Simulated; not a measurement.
Single-point calculation of SiO$_{2}$

- system: SiO$_{2}$ (slab, 6 atoms in the cell)
- method: DFT, PBE, dispersion d3bj, plane waves, PAW, no spin polarisation

Figures and captions count atoms from 1; the log counts them from 0 in places.

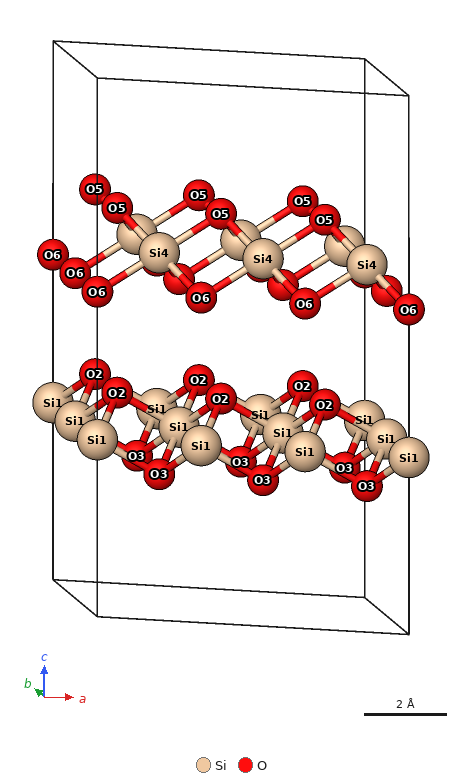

The structure (ball-and-stick view of the 3 × 2 repeat of the cell, with the vacuum cut short, seen slightly off an axis; atoms are numbered from 1 in the order of the input). Near neighbours in the crystal (not all of them lie inside the picture): Si has 6 O at 1.80 Å; O has 3 Si at 1.80 Å.

### Key numbers

```csv
quantity,value
outcome,converged
electrons treated,32
free energy,−3547.2172 eV
Fermi energy,−8.825 eV
gap on the k-point mesh,6.45 eV
largest force (length of the vector),0.010 eV/Å
hardware,"1 thread of AMD EPYC (Zen 3), 192 GiB of memory available, shared host"
wall time,17 s
peak memory,0.49 GiB
```

Settings chosen away from the usual ones: scf.occupations.width removed; scf.occupations.method set to tetrahedron (from gaussian); basis.ecutwfc set to 450 eV (from 420).

### The input
```yaml
crystal:
  lattice:
    - [2.6885339057, 0.0, 0.0]
    - [-1.3442669528, 2.3283386613, 0.0]
    - [0.0, 0.0, 39.9409046016]
  atoms:
    - { symbol: Si, position: [0.0, 0.0, 0.4423108709] }
    - { symbol: O, position: [0.3333333333, 0.6666666667, 0.4652210887] }
    - { symbol: O, position: [0.6666666667, 0.3333333333, 0.4193491591] }
    - { symbol: Si, position: [0.6666666667, 0.3333333333, 0.5576902117] }
    - { symbol: O, position: [0.3333333333, 0.6666666667, 0.5806531387] }
    - { symbol: O, position: [0.0, 0.0, 0.5347755309] }
  periodic: [true, true, false]
basis:
  ecutwfc: "450 eV"
kpoints:
  mp_grid: { grid: [12, 12, 1] }
hamiltonian:
  xc: pbe
  dispersion: d3bj
scf:
  occupations: { method: tetrahedron }
output:
  forces: true
  eigenvalues: true
  stress: true
```

Command:
```bash
dft run input.yaml --threads 1 --pin off --max-ram 2560MiB --backend cpu --events-out ev --progress --plain --runs-dir out
```

### What the program printed
```
Warning: output.forces, output.stress, relax.cell or npt_langevin: where a Kohn–Sham band that disperses or a degenerate level is filled in part under the method tetrahedron, the forces or the stress that this run publishes need not agree with its energy (scf.occupations.method in the input reference, under Limitations); prefer a smearing scheme for the forces or the stress
Engine: dft, x86_64-unknown-linux-gnu
Pseudopotentials: kind: paw
Pseudopotential: Si, paw, valence charge 4, recommended cutoff 420 eV (normal), Si.paw
Pseudopotential: O, paw, valence charge 6, recommended cutoff 420 eV (normal), O.paw
Functional definition: PBE
  parameter kappa = 0.804
  parameter beta = 0.06672455060314922
  exchange = pbe_x(kappa = kappa, mu = beta*pi^2/3)
  correlation = pbe_c(beta = beta)
Crystal: 6 atoms, lattice volume = 250.023 Å³
Basis set: ecut = 450 eV, 5479 PW (Γ), exchange–correlation on 40×40×576 points (8 copies of the dense FFT grid, shifted against one another)
Bands: 22, of which v1, the nominal top of the filled ones, is band 16 counted from 1 (15 counted from 0)
Symmetry: 6 space group operations
Space group: P3m1 (ITA 156), of the structure as read, at distance tolerance 6.3e-5 Å
k-points: 19 of 144 (time reversal used)
Non-local potential: Si, projectors of the file, l = 0: 2, l = 1: 2, l = 2: 2
Non-local potential: O, projectors of the file, l = 0: 2, l = 1: 2, l = 2: 1
PAW form: soft (Blöchl's): semilocal exchange-correlation on the pseudo side does not see the compensation charge
PAW one-centre angular grid: Si, 110 points (default); XC on 64 Gauss nodes
PAW one-centre angular grid: O, 110 points (default); XC on 64 Gauss nodes
Initial density: superposition of atomic densities (neutral atoms: chi_scale 0, normalization atom), corrected by the library's trained network
Initial wavefunctions: pseudopotential atomic-orbital guess
Functional: x = pbe(κ = 0.804, μ = 0.2195149727645171), c = pbe(β = 0.06672455060314922)
SCF iter   1: F=—  HF=-3547.215656 eV  |F-HF|=—  |Δ(HF+E_count)|=         —  Δρ=1.52e-3  dr2=7.50e-3  ethr=1.77e-3  ⟨swp⟩=19.2  Hψ=4907  notcnv=0
preconditioner: auto → Resta (q_TF=auto, 1.937 Å⁻¹)  ε∞=1.6  [insulator: Δε(μ)=6.454 eV  Ē_g=17.507 eV  n_scr=24 (ndim 8)  ℏωp=13.3 eV  f_vac=0.762  ε∞_Penn≈1.6  vacuum switching on, ρ_ref=2.2e-2 e/Å³]
SCF iter   2: F=—  HF=-3547.216575 eV  |F-HF|=—  |Δ(HF+E_count)|=   9.19e-4  Δρ=8.81e-4  dr2=1.29e-3  ethr=2.34e-5  ⟨swp⟩=5.8  Hψ=1516  notcnv=0  defer=37
SCF iter   3: F=—  HF=-3547.216923 eV  |F-HF|=—  |Δ(HF+E_count)|=   3.48e-4  Δρ=4.91e-4  dr2=4.91e-4  ethr=4.03e-6  ⟨swp⟩=5.7  Hψ=1206  notcnv=0  defer=37
SCF iter   4: F=—  HF=-3547.217072 eV  |F-HF|=—  |Δ(HF+E_count)|=   1.49e-4  Δρ=1.42e-4  dr2=1.98e-5  ethr=1.54e-6  ⟨swp⟩=6.5  Hψ=1036  notcnv=0  defer=37
SCF iter   5: F=—  HF=-3547.217171 eV  |F-HF|=—  |Δ(HF+E_count)|=   9.87e-5  Δρ=2.95e-5  dr2=1.71e-6  ethr=6.20e-8  ⟨swp⟩=9.1  Hψ=1495  notcnv=0  defer=37
SCF iter   6: F=—  HF=-3547.217171 eV  |F-HF|=—  |Δ(HF+E_count)|=   3.88e-7  Δρ=1.13e-5  dr2=1.51e-7  ethr=5.35e-9  ⟨swp⟩=5.7  Hψ=1146  notcnv=0  defer=37
iter 7 met the thresholds in force, and the SCF goes on: an eigenvalue changes by 117.19 meV, over its tolerance of 10.00 meV (output.eigenvalues, Limitations)
SCF iter   7: F=-3547.217171 eV  HF=-3547.217171 eV  |F-HF|=3.11e-8  |Δ(HF+E_count)|=   2.22e-7  Δρ=2.41e-6  dr2=1.21e-8  ethr=3.13e-10  ⟨swp⟩=16.1  Hψ=2833  notcnv=0
iter 8 met the thresholds in force, and the SCF goes on: an eigenvalue changes by 117.19 meV, over its tolerance of 10.00 meV (output.eigenvalues, Limitations)
SCF iter   8: F=-3547.217171 eV  HF=-3547.217171 eV  |F-HF|=4.06e-10  |Δ(HF+E_count)|=   3.51e-8  Δρ=1.02e-6  dr2=2.80e-9  ethr=3.77e-11  ⟨swp⟩=4.8  Hψ=2534  notcnv=0
Mixer restart at iter 8: flushing history
iter 9 met the thresholds in force, and the SCF goes on: an eigenvalue changes by 10.99 meV, over its tolerance of 10.00 meV (output.eigenvalues, Limitations)
SCF iter   9: F=-3547.217171 eV  HF=-3547.217171 eV  |F-HF|=2.34e-8  |Δ(HF+E_count)|=   7.88e-9  Δρ=2.64e-6  dr2=2.48e-8  ethr=8.74e-12  ⟨swp⟩=2.9  Hψ=2395  notcnv=0  κ⁻¹=1.0e0(r=1)
SCF iter  10: F=-3547.217171 eV  HF=-3547.217171 eV  |F-HF|=2.02e-10  |Δ(HF+E_count)|=   5.55e-9  Δρ=2.17e-7  dr2=1.62e-10  ethr=8.74e-12  ⟨swp⟩=3.2  Hψ=2161  notcnv=0
SCF 1 converged in 10 iterations: F = -3547.217171 eV  dr2 = 1.62e-10
  greatest PAW one-centre occupation: 0.866 electrons in one spin orbital (limit 2), on the O atom at site 5 (counted from 0), in its partial waves of l = 0
```

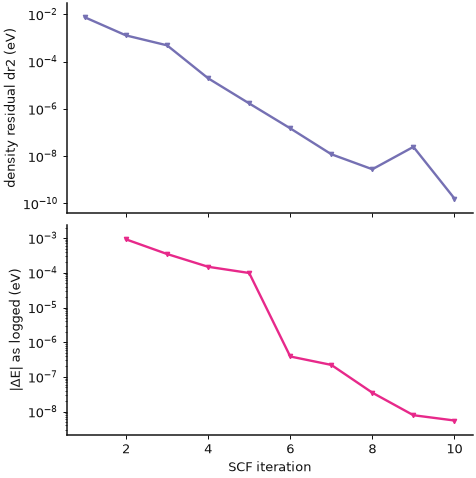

Convergence of the self-consistent field: density residual dr2 and size of the energy change against the SCF iteration. The residual comes down, with one marked jump up, by a factor of about 9, at step 9.

```
SCF converged after 10 iterations
Stability not checked: this state was not tested for a lower state beside it, because cold or Methfessel-Paxton smearing, or corrected tetrahedra, fill the levels in a way that the test cannot read (fill_not_monotonic; see scf.lower_state_search)
an eigenvalue changed by more than its tolerance at an iteration that met the thresholds in force, so the SCF went on 3 times, its first undamped step at iteration 8: the last check found none over its tolerance
Free energy (F): -3547.217171 eV
Harris-Foulkes:  -3547.217171 eV  (|F-HF|=2.02e-10)
Internal energy: -3547.217171 eV  (E = F + TS)
E sigma→0 (E₀):  -3547.217171 eV
Fermi energy:    -8.825420 eV
--- Per-component energies (eV) ---
  E_band       = -509.687957
  E_kinetic    = 808.909814
  E_local      = -107216.600806  (includes V_loc(G=0)·N_el)
  E_nonlocal   = 236.324984
  E_hartree    = 53145.572917
  E_xc         = -411.713935
  E_vxc        = -479.033236  (∫ρ·V_xc dr)
  E_paw        = -1659.876270  (= ΣΔE_a)
  E_vpaw       = -150.442588  (= ΣTr[D̂ρ^β])
  E_aug_tail   = 0.008148  (compensation charges beyond the density's cutoff)
  E_ewald      = 51551.093710
  E_disp       = -0.935734  (pairwise vdW)
  E_smearing   = -0.000000  (= −TS)
  E_closure    = -0.000000  (closes the sum)
  Σ components = -3547.217171   (vs F -3547.217171, Δ=0.00e0)
--- Forces (eV/Å), atoms counted from 1 ---
  atom   1  Si     0.00000000     0.00000000    -0.00215353
  atom   2  O     -0.00000000    -0.00000000     0.00971892
  atom   3  O      0.00000000     0.00000000    -0.00990902
  atom   4  Si     0.00000000     0.00000000     0.00198093
  atom   5  O      0.00000000     0.00000000     0.00906762
  atom   6  O     -0.00000000    -0.00000000    -0.00871569
  max |Σ_I F_I| component: 1.08e-5 eV/Å
--- 2D stress c σ (N/m, compression-positive) ---
       -0.114327       0.000000       0.000000
       -0.000000      -0.114327       0.000000
        0.000000       0.000000       0.000000
  P = ½ c Tr σ = -0.1143 N/m
--- Band table (eV; the first three rows and the last of 19) ---
  k-point 0: bands = ["-30.0510", "-30.0138", "-26.3213", "-26.2364", "-13.7735", "-13.2850", "-10.9239", "-10.9239", "-10.9048", "-10.9048", "-9.8749", "-9.8558", "-9.8558", "-9.8353", "-9.8353", "-9.2178", "-2.3753", "-1.9399 (-1.9399°)", "-0.4745 (-0.4746°)", "-0.4541 (-0.4541°)", "-0.1328", "-0.1151"]
  k-point 1: bands = ["-29.9294", "-29.8924", "-26.2708", "-26.1885", "-13.7096", "-13.2538", "-11.6450", "-11.5732", "-11.1043", "-11.0837", "-10.2609", "-10.2178", "-9.8400", "-9.8176", "-9.5487", "-9.0179", "-1.9259", "-1.5340 (-1.5340°)", "-0.1793 (-0.1798°)", "-0.1196", "0.1077", "0.1298"]
  k-point 2: bands = ["-29.5737", "-29.5377", "-26.1379", "-26.0637", "-13.6154", "-13.3338", "-12.9740", "-12.8298", "-11.5127", "-11.4892", "-11.1302", "-10.9734", "-9.8679", "-9.8403", "-9.2648", "-8.8437", "-0.9471 (-0.9471°)", "-0.6713 (-0.6713°)", "0.3653 (0.3646°)", "0.4440 (0.4428°)", "0.8378", "0.8867"]
  k-point 18: bands = ["-26.4576", "-26.4431", "-26.4263", "-26.4096", "-16.6766", "-16.6613", "-14.5793", "-14.5280", "-14.5231", "-14.4671", "-12.9197", "-12.9051", "-9.7103", "-9.6348", "-9.5956", "-9.5198", "1.6913", "1.7153", "4.7743", "4.7882", "4.9659", "5.0795"]
  ° read free of the cell's end (the report's vacuum.weakly_bound_levels)
```
